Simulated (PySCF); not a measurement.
Geometry relaxation of BH₂Cl

- system: BH₂Cl
- method: RKS PBE0-D4/def2-TZVP, density fitting (PySCF 2.14.0)

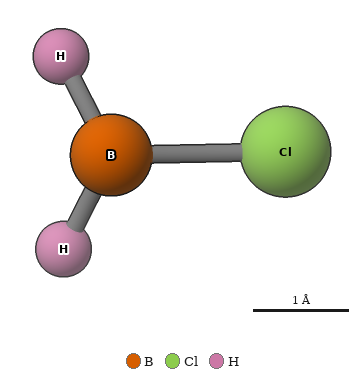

**Figure 1.** The starting structure (ball-and-stick view, seen on its broad side). Bond lengths as drawn: B–Cl 1.86 Å and B–H 1.21 Å.

**Input**
```python
import json, numpy as np
from pyscf import gto, scf, dft, mp, cc
EV, BOHR = 27.211386245988, 0.529177210903
mol = gto.M(atom="""
B -1.115736 -0.714819 0.206274
Cl -0.387684 -2.284073 -0.472850
H -1.755167 -0.116528 -0.622684
H -1.687006 -0.912619 1.249430
""", basis="def2-tzvp", charge=0, spin=0, max_memory=8670, verbose=0)
def mean_field(mol, dm=None):
    mf = dft.RKS(mol, xc="pbe0").density_fit()
    mf.conv_tol = 1e-9; mf.grids.level = 4
    mf.kernel(dm0=dm)
    if not mf.converged: mf = mf.newton().run(mf.mo_coeff, mf.mo_occ)
    assert mf.converged
    return mf
def d4(mol):
    from pyscf.dispersion.dftd4 import DFTD4Dispersion
    real = gto.M(atom=[(mol.atom_pure_symbol(i), mol.atom_coord(i)) for i in range(4)], unit='B', charge=mol.charge, spin=None, basis='def2-svp', verbose=0)
    r = DFTD4Dispersion(real, xc="pbe0", atm=True).get_dispersion(grad=True); return r["energy"], r["gradient"]
def energy_and_gradient(mol, dm=None):
    mf = mean_field(mol, dm); e, g = d4(mol)
    return mf, (mf.e_tot + e) * EV, (mf.nuc_grad_method().kernel()[:4] + g) * EV / BOHR
out = {}
# rational-function steps on a BFGS-updated Hessian; the first Hessian (eV/A^2) comes from GFN2-xTB
H = np.load("h0.npy"); x = mol.atom_coords(unit="A").ravel(); dm = old = None; trust = 0.2; steps = []
for it in range(90):
    mol.set_geom_(x.reshape(-1, 3), unit="A"); mf, e, g = energy_and_gradient(mol, dm); g = g.ravel(); dm = mf.make_rdm1()
    print(f"relax step {it + 1}: E = {e:.6f} eV, largest force component {abs(g).max():.4f} eV/A", flush=True); steps.append([e, x.reshape(-1, 3).tolist(), (-g).reshape(-1, 3).tolist()])
    if abs(g).max() < 0.008: out['converged'] = True; break
    if old is not None:
        s, z = x - old[0], g - old[1]
        if s @ z > 1e-8: H = H + np.outer(z, z) / (s @ z) - np.outer(H @ s, H @ s) / (s @ H @ s)
        trust = max(0.03, trust / 2) if e > old[2] + 1e-4 else min(0.35, trust * 1.3)
    w, V = np.linalg.eigh(H); w = np.maximum(abs(w), 0.08); f = V.T @ g; M = np.diag(np.append(w, 0.0)); M[-1, :-1] = M[:-1, -1] = f
    dx = V @ (-f / (w - np.linalg.eigvalsh(M)[0])); big = np.linalg.norm(dx.reshape(-1, 3), axis=1).max(); dx *= min(1, trust / big)
    old = (x, g, e); x = x + dx
out.update(energy=e, forces=steps[-1][2], positions=steps[-1][1], steps=steps)
out['s2'] = mf.spin_square()[0]; out['nelec'] = mol.nelec
print(f"Total energy {out['energy']:.6f} eV, <S^2> {out['s2']:.4f}")
json.dump(out, open("out.json", "w"), default=float)
```

Run as:
```bash
OMP_NUM_THREADS=4 python run.py
```

**Output**
```
relax step 1: E = -13226.568026 eV, largest force component 3.3390 eV/A
relax step 2: E = -13227.203969 eV, largest force component 2.3229 eV/A
relax step 3: E = -13227.282949 eV, largest force component 1.0670 eV/A
relax step 4: E = -13227.332295 eV, largest force component 0.5101 eV/A
relax step 5: E = -13227.240889 eV, largest force component 1.3195 eV/A
relax step 6: E = -13227.340992 eV, largest force component 0.6960 eV/A
relax step 7: E = -13227.244783 eV, largest force component 2.0989 eV/A
relax step 8: E = -13227.338148 eV, largest force component 0.8211 eV/A
relax step 9: E = -13227.350542 eV, largest force component 0.0603 eV/A
relax step 10: E = -13227.350728 eV, largest force component 0.0130 eV/A
relax step 11: E = -13227.350732 eV, largest force component 0.0019 eV/A
```

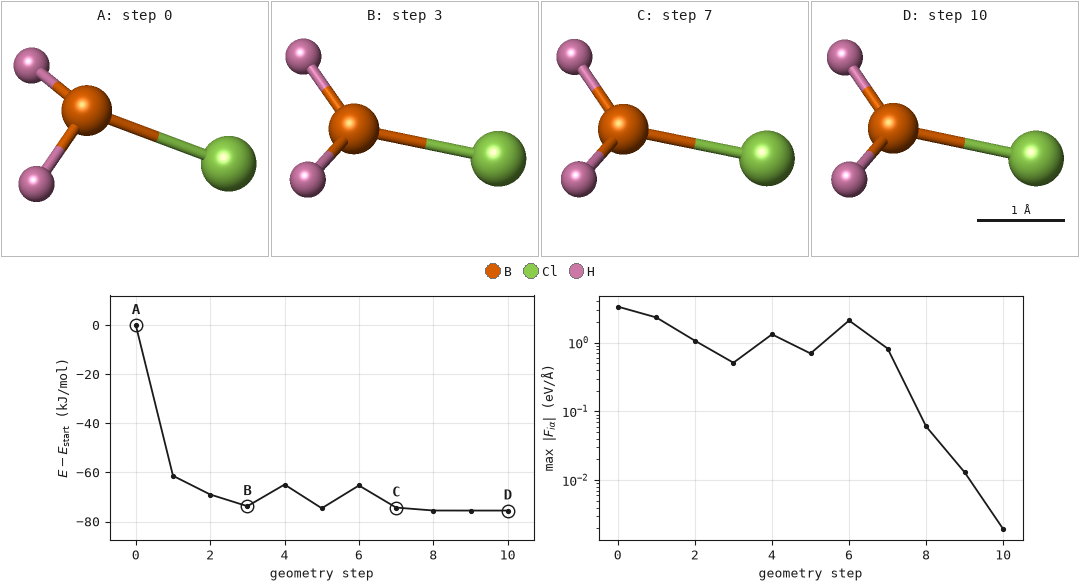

**Figure 2.** Frames of the relaxation (ball-and-stick view, seen at a tilt) above the curves, on which the letters mark them (the first geometry is step 0 here and step 1 in the log).

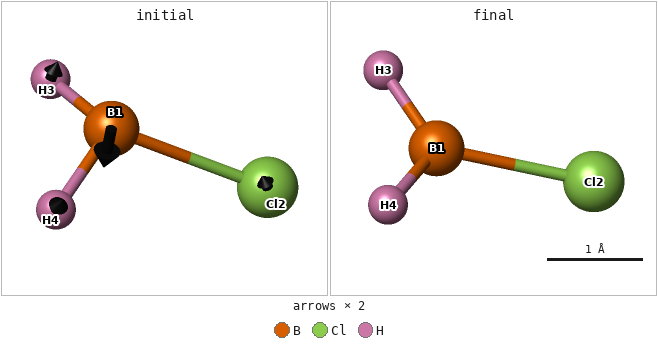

**Figure 3.** Before (left) and after (right) the relaxation, at one scale (ball-and-stick view, seen at a tilt). The black arrows give the displacements, magnified 2 times. The atom that moves furthest after the best rigid fit is B1 (0.28 Å). By element the largest moves are B 0.28 Å, H 0.11 Å, Cl 0.08 Å. Distances before and after: B1–Cl2 1.858 → 1.733 Å, B1–H3 1.206 → 1.190 Å. Among the angles that change: H3–B1–H4 115.1° → 123.8°, Cl2–B1–H4 111.3° → 118.1°, Cl2–B1–H3 112.1° → 118.1°. The energy falls by 75.5 kJ/mol in 10 geometry steps. The largest force component goes from 3.3 to 0.0019 eV/Å. (Atoms are counted from 1 in the order of the input.)

```
Total energy -13227.350732 eV, <S^2> 0.0000
```

**Trajectory as extended XYZ (Å, eV, eV/Å), 11 frames, from step=1 to step=11**
```
4
Properties=species:S:1:pos:R:3:forces:R:3 step=1 energy=-13226.56803
B    -1.1157   -0.7148    0.2063   -2.1365  -3.3390  -1.2916
Cl   -0.3877   -2.2841   -0.4728   -0.1331   2.0183   0.8231
H    -1.7552   -0.1165   -0.6227    1.1394   0.7020   0.0966
H    -1.6870   -0.9126    1.2494    1.1303   0.6187   0.3719
4
Properties=species:S:1:pos:R:3:forces:R:3 step=2 energy=-13227.20397
B    -1.2255   -0.8708    0.1460   -2.3229   1.2133   0.6018
Cl   -0.3915   -2.1910   -0.4362    1.1804  -1.2917  -0.5951
H    -1.6982   -0.0732   -0.6435    0.5898  -0.1271   0.3689
H    -1.6303   -0.8931    1.2939    0.5525   0.2055  -0.3756
4
Properties=species:S:1:pos:R:3:forces:R:3 step=3 energy=-13227.28295
B    -1.3660   -0.8835    0.1469    1.0670  -0.9709  -0.4680
Cl   -0.1477   -2.1039   -0.4120   -1.0368   1.0184   0.4654
H    -1.7502   -0.1033   -0.6704   -0.0064  -0.0856   0.1356
H    -1.6818   -0.9372    1.2957   -0.0238   0.0382  -0.1334
4
Properties=species:S:1:pos:R:3:forces:R:3 step=4 energy=-13227.33230
B    -1.3146   -0.8976    0.1374    0.0012   0.1779   0.1509
Cl   -0.4302   -2.2787   -0.4743   -0.2704   0.3798   0.1647
H    -1.6371   -0.0165   -0.6268    0.1406  -0.4131   0.1944
H    -1.5639   -0.8350    1.3233    0.1284  -0.1446  -0.5101
4
Properties=species:S:1:pos:R:3:forces:R:3 step=5 energy=-13227.24089
B    -1.2858   -0.8751    0.1663   -0.8317   0.6101  -0.7222
Cl   -0.3519   -2.1331   -0.4235    1.1381  -1.2767  -0.5120
H    -1.6377   -0.0787   -0.6234   -0.0231   0.5254  -0.0854
H    -1.6715   -0.9408    1.2397   -0.2832   0.1409   1.3195
4
Properties=species:S:1:pos:R:3:forces:R:3 step=6 energy=-13227.34099
B    -1.3184   -0.8795    0.1319   -0.0234  -0.4401   0.6960
Cl   -0.3332   -2.1804   -0.4402    0.0962  -0.0523  -0.0853
H    -1.7075   -0.0896   -0.6363   -0.1352   0.3974  -0.3481
H    -1.5878   -0.8784    1.3033    0.0626   0.0949  -0.2626
4
Properties=species:S:1:pos:R:3:forces:R:3 step=7 energy=-13227.24478
B    -1.3337   -0.9168    0.1798    0.4527   0.9887  -2.0989
Cl   -0.3431   -2.2188   -0.4785   -0.4490   0.4455   0.4121
H    -1.5372    0.0598   -0.6160    0.1803  -1.2603   1.1027
H    -1.7326   -0.9523    1.2734   -0.1839  -0.1740   0.5840
4
Properties=species:S:1:pos:R:3:forces:R:3 step=8 energy=-13227.33815
B    -1.3241   -0.8997    0.1559    0.0650   0.3192  -0.8211
Cl   -0.3293   -2.1961   -0.4529   -0.1571   0.1743   0.1544
H    -1.6213   -0.0160   -0.6268    0.1345  -0.4311   0.4132
H    -1.6716   -0.9167    1.2826   -0.0422  -0.0627   0.2534
4
Properties=species:S:1:pos:R:3:forces:R:3 step=9 energy=-13227.35054
B    -1.3246   -0.8946    0.1417    0.0207   0.0325   0.0603
Cl   -0.3499   -2.1933   -0.4593    0.0161  -0.0410  -0.0166
H    -1.6469   -0.0390   -0.6188   -0.0257   0.0123  -0.0130
H    -1.6222   -0.9037    1.2952   -0.0110  -0.0040  -0.0308
4
Properties=species:S:1:pos:R:3:forces:R:3 step=10 energy=-13227.35073
B    -1.3214   -0.8938    0.1428    0.0048   0.0046  -0.0130
Cl   -0.3478   -2.1945   -0.4605    0.0002  -0.0021   0.0007
H    -1.6465   -0.0376   -0.6173   -0.0013  -0.0006   0.0006
H    -1.6257   -0.9072    1.2928   -0.0035  -0.0020   0.0116
4
Properties=species:S:1:pos:R:3:forces:R:3 step=11 energy=-13227.35073
B    -1.3206   -0.8943    0.1424    0.0008   0.0008  -0.0019
Cl   -0.3476   -2.1954   -0.4609   -0.0001   0.0000   0.0001
H    -1.6464   -0.0383   -0.6176    0.0000  -0.0007   0.0005
H    -1.6245   -0.9079    1.2930   -0.0005  -0.0002   0.0013
```

**Key numbers**

```tsv
quantity	value
outcome	converged
total energy	−13227.3507 eV
largest force (length of the vector) at the end	0.002 eV/Å
hardware	4 threads of Intel Xeon @ 2.50GHz, 180 GiB of memory available, shared host
wall time	53 s (CPU time 2.9 min)
peak memory	0.79 GiB
```
